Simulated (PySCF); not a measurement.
**C4H12NSi (charge +1): NMR shielding calculation**

The run: NMR shielding calculation of C4H12NSi, charge +1, SMILES [SiH3]CC1C[NH2+]C1. Method and program: common gauge origin PBE0/STO-3G NMR shielding, non-relativistic, gas phase (PySCF 2.14.0).

Some settings of this run were made unusual or wrong on purpose. The geometry comes from this level: GFN2-xTB. Figures and captions count atoms from 1; the log counts them from 0 in places.

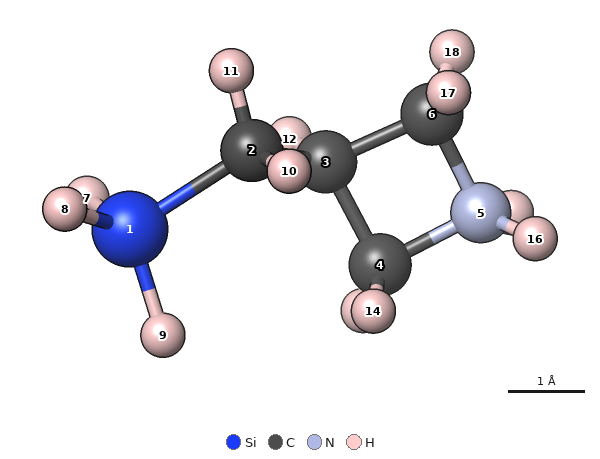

Figure 1. The input geometry (ball-and-stick view, seen at a tilt; atoms are numbered from 1 in the order of the input).

**Input file**
```
{"job": {"kind": "nmr", "xc": "PBE0", "basis": "STO-3G", "pop": false, "gauge": [0, 0, 0], "scf": {"max_cycle": 85}}, "charge": 1, "multiplicity": 1}
Si     2.628168     0.285368     0.052510
C      0.957341     0.055772     0.986636
C     -0.131458    -0.533439     0.118890
C     -0.705070     0.376290    -0.984584
N     -2.097739     0.106772    -0.509448
C     -1.560524    -0.577616     0.706564
H      2.975576    -1.026791    -0.486181
H      3.591143     0.815650     1.003324
H      2.345924     1.218837    -1.043002
H      0.623155     1.008927     1.396543
H      1.117423    -0.608819     1.834651
H      0.184654    -1.502259    -0.265344
H     -0.530428     0.079421    -2.015937
H     -0.434894     1.422431    -0.853529
H     -2.615820    -0.524347    -1.126703
H     -2.683788     0.929358    -0.341155
H     -1.675160     0.038438     1.597351
H     -1.997263    -1.557675     0.884433
```

The first line tells a small driver script what to run in PySCF; the rest is the geometry in Å.

Launch command:
```bash
OMP_NUM_THREADS=1 python <driver script> task.json out
```

**Log**
```
final grid: 132216 points
cycle   1  E = -497.3693591714  dE =  6.513e-01  |g| = 2.961e-01  |ddm| = 4.948e+00
cycle   2  E = -497.3825902623  dE = -1.323e-02  |g| = 2.532e-01  |ddm| = 7.856e-01
cycle   3  E = -497.4018895055  dE = -1.930e-02  |g| = 2.143e-02  |ddm| = 3.578e-01
cycle   4  E = -497.4020142302  dE = -1.247e-04  |g| = 6.892e-03  |ddm| = 3.526e-02
cycle   5  E = -497.4020291412  dE = -1.491e-05  |g| = 1.352e-03  |ddm| = 1.074e-02
cycle   6  E = -497.4020296351  dE = -4.939e-07  |g| = 3.858e-04  |ddm| = 2.092e-03
cycle   7  E = -497.4020296822  dE = -4.705e-08  |g| = 4.087e-05  |ddm| = 5.598e-04
cycle   8  E = -497.4020296827  dE = -5.235e-10  |g| = 9.122e-06  |ddm| = 7.077e-05
converged SCF energy = -497.4020296827

GIAO shielding tensors (ppm)
atom      isotropic    diamagn.    paramagn.     s11        s22        s33       span
  0 Si     464.237     907.616    -443.378    443.673    456.800    492.238     48.565
  1 C      270.050     429.604    -159.555    191.432    301.113    317.604    126.172
  2 C      299.346     475.567    -176.221    213.685    333.439    350.915    137.230
  3 C      243.228     420.644    -177.416    196.374    263.851    269.459     73.085
  4 N      240.871     390.619    -149.747    216.668    249.588    256.358     39.690
  5 C      200.613     372.036    -171.423    162.096    203.336    236.406     74.310
  6 H       20.615      23.661      -3.046    -91.115      2.138    150.821    241.937
  7 H      -78.111     -84.363       6.252   -173.562   -140.941     80.170    253.732
  8 H       68.218      76.416      -8.198    -55.332     77.265    182.721    238.053
  9 H       96.513     111.337     -14.824     13.350     95.856    180.333    166.983
 10 H       49.293      52.208      -2.915    -37.342     42.842    142.379    179.722
 11 H       94.353     111.073     -16.720     26.321     95.348    161.389    135.068
 12 H       49.678      57.379      -7.701    -16.154     41.133    124.055    140.210
 13 H       93.611     111.877     -18.267     21.651     95.841    163.340    141.689
 14 H      -33.158     -46.243      13.084   -112.437    -89.215    102.177    214.614
 15 H      -24.830     -35.668      10.839   -106.083    -75.534    107.128    213.211
 16 H       49.322      56.223      -6.900    -21.113     34.445    134.635    155.748
 17 H        0.295      -4.293       4.589    -59.829    -35.176     95.891    155.720
```

**Outcome**

| quantity | value |
| --- | --- |
| outcome | converged |
| total energy | −497.402030 hartree |
| HOMO | −10.79 eV |
| LUMO | 0.59 eV |
| isotropic shielding, Si | 464.2 ppm |
| isotropic shielding, C | 200.6 to 299.3 ppm |
| isotropic shielding, N | 240.9 ppm |
| isotropic shielding, H | −78.1 to 96.5 ppm |
| hardware | 1 CPU thread, shared host |
| wall time | 2.3 s |
| peak memory | 0.59 GiB |

**What went wrong**

Some settings of this run were drawn to be unusual or wrong; see gauge = [0, 0, 0]. It converged; results that depend on the unusual settings are not reference values.

Hardware used: one thread of Arm Neoverse V1. The machine was shared with other jobs.
